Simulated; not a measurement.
# Simulated STM of Al(311), part 2 of 3

Aim: Tersoff-Hamann images and vacuum spectra of Al(311).

Plane-wave DFT, PBE-D3(BJ), built-in PAW (the session's first sound run).

So far, work function, upper face (eV): step 2 (relaxing the slab) 4.23.

### 3. Images and spectra

This step: plane-wave DFT, PBE-D3(BJ), built-in PAW; Tersoff-Hamann images.

In the Tersoff-Hamann model the current follows the density of the states between the Fermi level and the bias, at the tip's place. That density is a faint tail, so the mesh is dense, empty bands are added and converged tightly, and narrow windows give the spectrum.

Contents of input.yaml:

```yaml
crystal:
  lattice:
    - [2.86378246, 0.0, 0.0]
    - [-1.43189123, 4.74904596, 0.0]
    - [0.0, 0.0, 25.5478466188]
  atoms:
    - { symbol: Al, position: [0.81818182, 0.63636364, 0.3327090587] }
    - { symbol: Al, position: [0.09090909, 0.18181818, 0.3805064705] }
    - { symbol: Al, position: [0.3601243428, 0.7224470556, 0.4299445669] }
    - { symbol: Al, position: [0.6299813509, 0.2613322034, 0.4745020734] }
    - { symbol: Al, position: [0.8967356263, 0.8010348896, 0.5249038654] }
    - { symbol: Al, position: [0.1663136441, 0.3400578635, 0.5676567471] }
    - { symbol: Al, position: [0.4349345634, 0.879251571, 0.6214130345] }
    - { symbol: Al, position: [0.7045960744, 0.4191219856, 0.6617778731] }
kpoints:
  mp_grid: { grid: [22, 14, 1] }
hamiltonian:
  xc: pbe
  dispersion: d3bj
scf:
  occupations: { method: fermi_dirac, width: 0.05 }
  convergence: { dr2_threshold: 1.0e-09 }
  n_extra_bands: 18
efield:
  axis: 3
  dipole_correction: true
  ramp_position: 0.97
  ramp_width: 0.06
output:
  band_densities:
    - { e_range: [-0.2, 0] }
    - { e_range: [-0.7, 0] }
    - { e_range: [-1.5, 0] }
    - { e_range: [0, 0.2] }
    - { e_range: [0, 0.7] }
    - { e_range: [0, 1.5] }
    - { e_range: [-2.0, -1.8] }
    - { e_range: [-1.8, -1.6] }
    - { e_range: [-1.6, -1.4] }
    - { e_range: [-1.4, -1.2] }
    - { e_range: [-1.2, -1.0] }
    - { e_range: [-1.0, -0.8] }
    - { e_range: [-0.8, -0.6] }
    - { e_range: [-0.6, -0.4] }
    - { e_range: [-0.4, -0.2] }
    - { e_range: [0.2, 0.4] }
    - { e_range: [0.4, 0.6] }
    - { e_range: [0.6, 0.8] }
    - { e_range: [0.8, 1.0] }
    - { e_range: [1.0, 1.2] }
    - { e_range: [1.2, 1.4] }
    - { e_range: [1.4, 1.6] }
    - { e_range: [1.6, 1.8] }
    - { e_range: [1.8, 2.0] }
  band_residual_tolerance: 0.0001
  dos: { projected: true, e_range: [-5, 4] }
  write_potential: true
  write_density: true
  volumetric_format: npy
```

Launch:

```
$ dft run input.yaml --threads 2 --pin off --max-ram 3072MiB --backend cpu --events-out ev --progress --plain --runs-dir out
```

Numbers of over 12 decimals in the logs are rounded to 6 here.

Log:

```text
[...]
Crystal: 8 atoms, lattice volume = 347.457 Å³
Basis set: ecut = 420 eV, 6815 PW (Γ)
Bands: 30, of which v1, the nominal top of the filled ones, is band 12 counted from 1 (11 counted from 0)
Symmetry: 1 space group operations
[...]
k-points: 156 of 308 (time reversal used)
[...]
SCF iter   1: F=—  HF=-4300.404153 eV  |F-HF|=—  |Δ(HF+E_count)|=         —  Δρ=8.88e-4  dr2=8.13e-3  ethr=1.77e-3  p=-0.000 e·Å  D=-1.40e-4 V/Å  ΔV_dip=0.00 eV  dr2_dipole=1.18e-3  V_vac-E_F(+/−)=4.08/4.08 eV  ⟨swp⟩=8.5  Hψ=29419  notcnv=0  defer=732
[...]
SCF iter   7: F=-4300.404884 eV  HF=-4300.404884 eV  |F-HF|=1.64e-11  |Δ(HF+E_count)|=   4.48e-9  Δρ=2.50e-7  dr2=7.08e-10  ethr=4.17e-12  p=-0.001 e·Å  D=-2.71e-4 V/Å  ΔV_dip=0.01 eV  dr2_dipole=2.78e-12  V_vac-E_F(+/−)=4.24/4.23 eV  ⟨swp⟩=22.9  Hψ=38326  notcnv=0
SCF 1 converged in 7 iterations: F = -4300.404884 eV  dr2 = 7.08e-10
[...]
WARN: The output density's exchange-correlation potential varies sharply where the density is thin. Do not read a vacuum level from v_tot or v_xc, or from such a field of the output density. On a cell that repeats whose density bears no net charge and no dipole along the vacuum's axis use v_es (v_loc + v_h of the components); under efield.dipole_correction with no amplitude use v_es + v_field, which holds any externa [...]
SCF converged after 7 iterations
Free energy (F): -4300.404884 eV
[...]
Internal energy: -4300.376150 eV  (E = F + TS)
E sigma→0 (E₀):  -4300.390517 eV
Entropy (-TS):   -0.028735 eV (-3.592 meV/atom)
Fermi energy:    0.429106 eV
Dipole field:    D = -0.000272 V/Å  (p = -0.000523 e·Å, saw-weighted, corrected)
Work function:   Φ+ = 4.2354 eV   Φ− = 4.2284 eV
[...]
--- Band table (eV; the first three rows and the last of 156) ---
  k-point 0: bands = [... 8 lower, -2.7846, -1.3195, -1.1895, -1.1081, 0.3232, 0.8606, 1.5211, 3.1219, ... 14 higher]
  k-point 1: bands = [... 8 lower, -2.1689, -1.7889, -1.1845, -0.4568, -0.0133, 1.0427, 1.7567, 2.7114, ... 14 higher]
  k-point 2: bands = [... 8 lower, -1.9945, -1.2884, -1.0161, -0.6607, 0.6458, 1.0199, 1.8553, 2.8827, ... 14 higher]
  k-point 155: bands = [... 8 lower, -1.7298, -1.1003, -0.8942, -0.8308, 0.2200, 0.4315, 1.2905, 1.3895, ... 14 higher]
--- Band densities, each state counted as filled ---
  window                                       electrons  max residual (eV)  cut levels
  e_range: [-0.2, 0]                            0.720779             1.2e-5           0
  e_range: [-0.7, 0]                            2.493506             1.2e-5           0
  e_range: [-1.5, 0]                            5.285714             1.2e-5           0
  e_range: [0, 0.2]                             0.714286             4.7e-5           0
  e_range: [0, 0.7]                             2.383117             5.0e-5           0
  e_range: [0, 1.5]                             5.720779             5.0e-5           0
  e_range: [-2, -1.8]                           0.707792             5.3e-6           0
  e_range: [-1.8, -1.6]                         0.610390             5.9e-6           0
  e_range: [-1.6, -1.4]                         0.655844             5.8e-6           0
  e_range: [-1.4, -1.2]                         0.766234             6.0e-6           0
  e_range: [-1.2, -1]                           0.701299             6.6e-6           0
  e_range: [-1, -0.8]                           0.753247             7.5e-6           0
  e_range: [-0.8, -0.6]                         0.506494             6.8e-6           0
  e_range: [-0.6, -0.4]                         0.714286             7.4e-6           0
  e_range: [-0.4, -0.2]                         0.798701             7.4e-6           0
  e_range: [0.2, 0.4]                           0.545455             5.0e-5           0
  e_range: [0.4, 0.6]                           0.733766             4.4e-5           0
  e_range: [0.6, 0.8]                           0.740260             3.4e-5           0
  e_range: [0.8, 1]                             0.883117             3.4e-5           0
  e_range: [1, 1.2]                             0.714286             3.5e-5           0
  e_range: [1.2, 1.4]                           0.857143             3.5e-5           0
  e_range: [1.4, 1.6]                           0.831169             3.2e-5           0
  e_range: [1.6, 1.8]                           0.824675             3.4e-5           0
  e_range: [1.8, 2]                             0.629870             3.1e-5           0
```

The job ended after 91 s (2 threads of Arm Neoverse V2, shared host; peak memory 1.9 GiB; 3 min of CPU time).

Reading the cycles: dr2 is the Hartree energy of the density residual (eV), the measure of convergence; HF is the Harris–Foulkes estimate of the energy, which meets the free energy F at convergence.

This step gave:

```
energy at zero smearing   : -4300.3905 eV
work function, upper face : 4.235 eV
dipole along the normal   : -5.23e-4 e·Å
decay constant at -0.2 V  : 1.138 Å⁻¹
decay constant at -0.7 V  : 1.182 Å⁻¹
decay constant at -1.5 V  : 1.203 Å⁻¹
decay constant at +0.2 V  : 1.174 Å⁻¹
decay constant at +0.7 V  : 1.059 Å⁻¹
decay constant at +1.5 V  : 0.9652 Å⁻¹
```

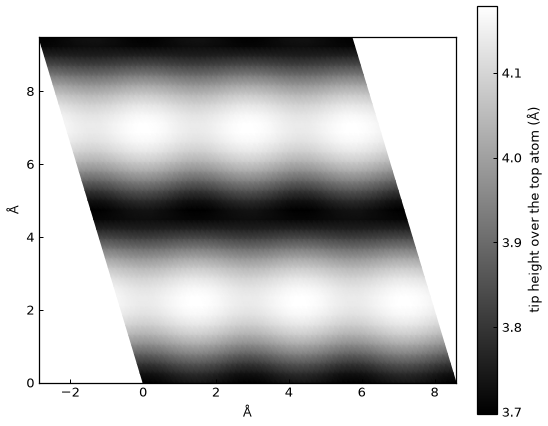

Tip height over the top atom over a1 and a2. Constant current at the density 6.010e-06 e/Å^3, sample bias +0.2 V. The cell is repeated, with its origin at the lower left corner.

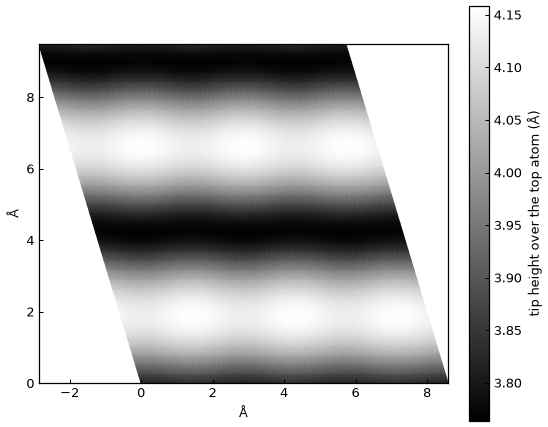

Tip height over the top atom over a1 and a2. Constant current at the density 1.264e-04 e/Å^3, sample bias +1.5 V. The cell is repeated, with its origin at the lower left corner.

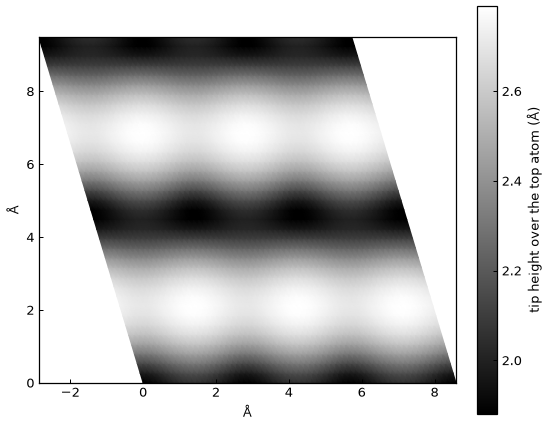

Tip height over the top atom over a1 and a2. Constant current at the density 1.925e-04 e/Å^3, sample bias -0.2 V. The cell is repeated, with its origin at the lower left corner.

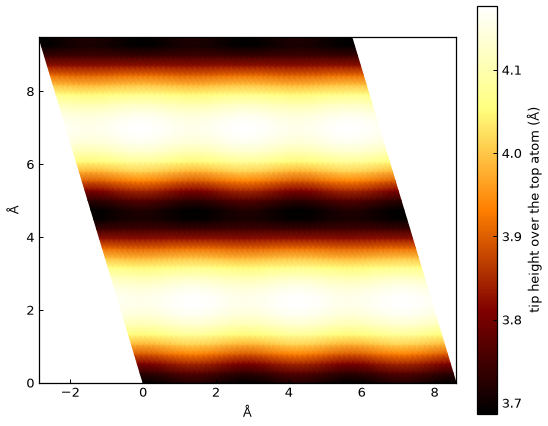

Tip height over the top atom over a1 and a2. Constant current at the density 6.802e-06 e/Å^3, sample bias -0.2 V. The cell is repeated, with its origin at the lower left corner.

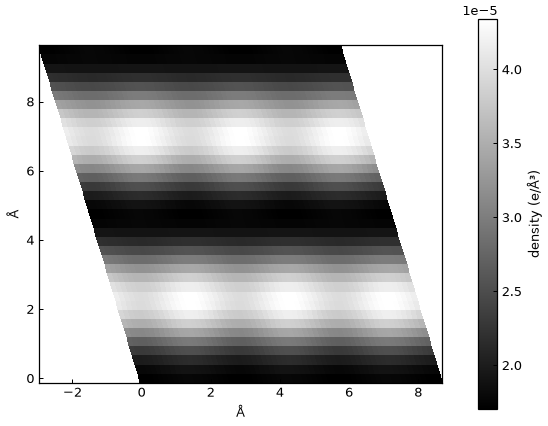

Density over a1 and a2. Constant height 4 Å over the top atom, sample bias +0.7 V. The cell is repeated, with its origin at the lower left corner.

Local density of states 4 A over the top atom against energy, zero at the Fermi level; values in e/(Å³ eV):

| energy (eV) | mean over the cell | over Al (atom 8) |
| --- | --- | --- |
| -1.90 | 5.0e-6 | 8.1e-6 |
| -1.70 | 1.2e-5 | 1.8e-5 |
| -1.50 | 2.2e-5 | 3.3e-5 |
| -1.30 | 3.2e-5 | 4.8e-5 |
| -1.10 | 1.9e-5 | 2.9e-5 |
| -0.90 | 1.9e-5 | 2.8e-5 |
| -0.70 | 1.5e-5 | 2.2e-5 |
| -0.50 | 1.8e-5 | 2.7e-5 |
| -0.30 | 3.3e-5 | 5.4e-5 |
| -0.10 | 3.4e-5 | 5.2e-5 |
| 0.10 | 3.0e-5 | 4.7e-5 |
| 0.30 | 1.9e-5 | 3.0e-5 |
| 0.50 | 4.1e-5 | 6.2e-5 |
| 0.70 | 8.3e-5 | 1.2e-4 |
| 0.90 | 5.8e-5 | 8.6e-5 |
| 1.10 | 7.6e-5 | 1.0e-4 |
| 1.30 | 2.1e-4 | 2.8e-4 |
| 1.50 | 1.5e-4 | 1.9e-4 |
| 1.70 | 1.1e-4 | 1.4e-4 |
| 1.90 | 1.1e-4 | 1.5e-4 |

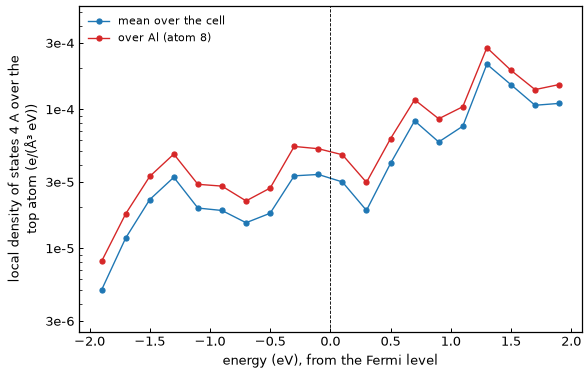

Local density of states 4 A over the top atom, plotted against energy.

States from 0 to 0.7 eV. Planar mean of the window's density against height over the top atom:

| height over the top atom (Å) | planar mean of the window's density (e/Å³) |
| --- | --- |
| 1.50 | 0.00495 |
| 1.75 | 0.00312 |
| 2.00 | 0.00191 |
| 2.25 | 0.00115 |
| 2.50 | 6.8e-4 |
| 2.75 | 4.1e-4 |
| 3.00 | 2.4e-4 |
| 3.25 | 1.4e-4 |
| 3.50 | 8.4e-5 |
| 3.75 | 4.9e-5 |
| 4.00 | 2.9e-5 |
| 4.25 | 1.7e-5 |
| 4.50 | 1.0e-5 |
| 4.75 | 5.9e-6 |
| 5.00 | 3.5e-6 |
| 5.25 | 2.1e-6 |
| 5.50 | 1.2e-6 |
| 5.75 | 7.2e-7 |
| 6.00 | 4.3e-7 |
| 6.25 | 2.6e-7 |
| 6.50 | 1.5e-7 |
| 6.75 | 9.4e-8 |
| 7.00 | 5.7e-8 |

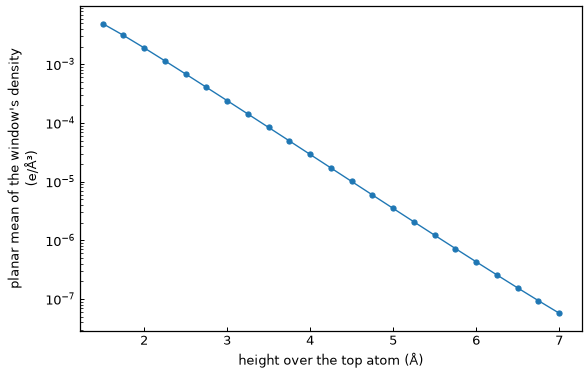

Planar mean of the window's density against height over the top atom.

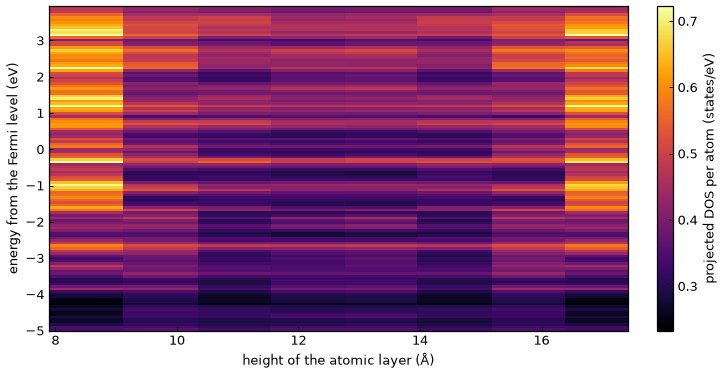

Projected DOS per atom over height of the atomic layer and energy from the Fermi level. Layers: Al Al Al Al Al Al Al Al from below.

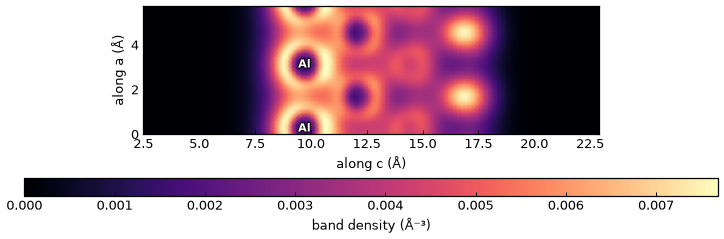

Band density in the ca plane at fractional y = 0.182, with atoms of Al within 0.2 Å of it. The far vacuum is left out of the map.

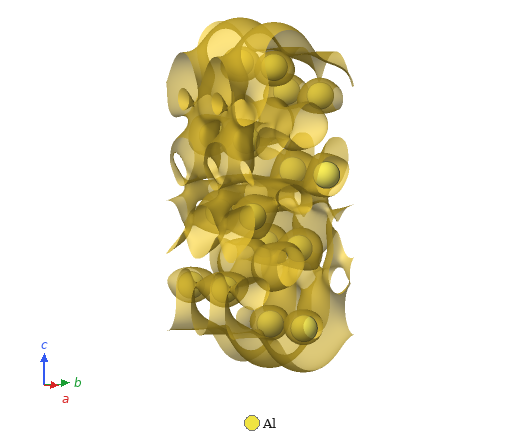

Surface of band density = 0.0044 Å⁻³, which holds about 70 % of the integral of its size. 2×1×1 cells are drawn.

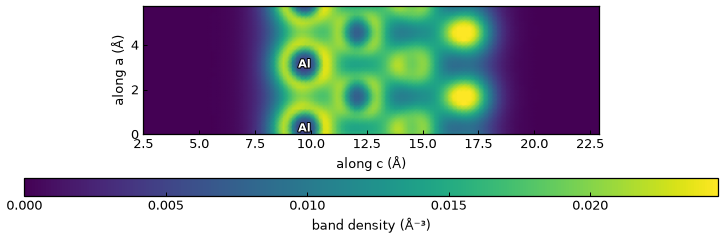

Band density in the ca plane at fractional y = 0.182, with atoms of Al within 0.2 Å of it. The far vacuum is left out of the map.

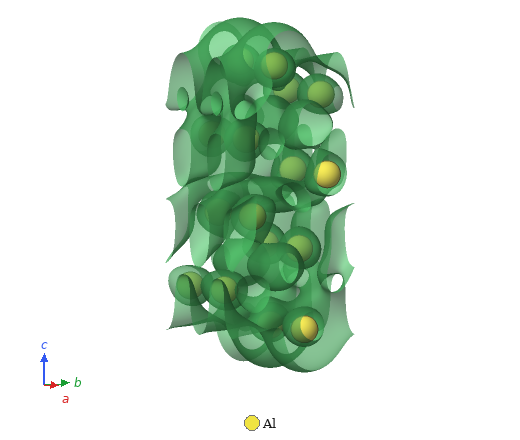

Surface of band density = 0.016 Å⁻³, which holds about 70 % of the integral of its size. 2×1×1 cells are drawn.

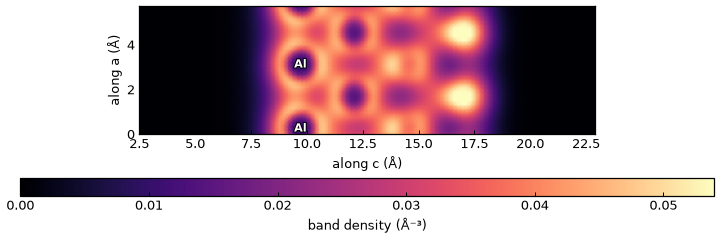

Band density in the ca plane at fractional y = 0.182, with atoms of Al within 0.2 Å of it. The far vacuum is left out of the map.

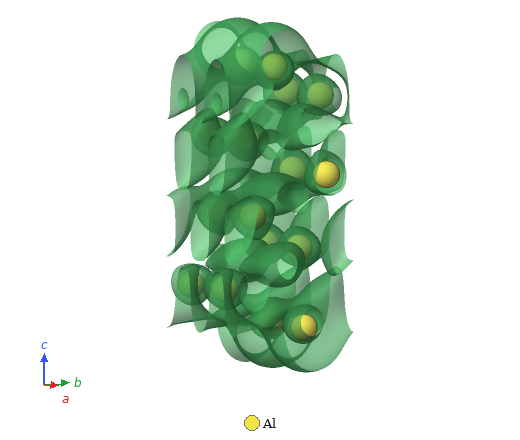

Surface of band density = 0.033 Å⁻³, which holds about 70 % of the integral of its size. 2×1×1 cells are drawn.

By hand: a state at energy E under a flat barrier decays with κ = 0.512 √(barrier in eV) Å⁻¹. For the window at +0.2 V the mean barrier is 4.24 − (+0.10) = 4.14 eV, so κ = 1.04 Å⁻¹ for states at the zone centre; the fit gives 1.17 Å⁻¹. It is larger, as for states with momentum along the surface, which decay faster.

Over the biases and setpoints the corrugation runs from 0.39 to 1.0 Å.

(Continued in part 3 of 3.)

[Logs are printed without paths, hosts, clocks, repeated set-up lines and the standing remarks that a program may print on its own settings, such as how far it seeks lower states.]

[Hosts, paths, dates, database ids (printed as entryN), source tags and the programs' standing remarks are cut or masked in the printed files.]
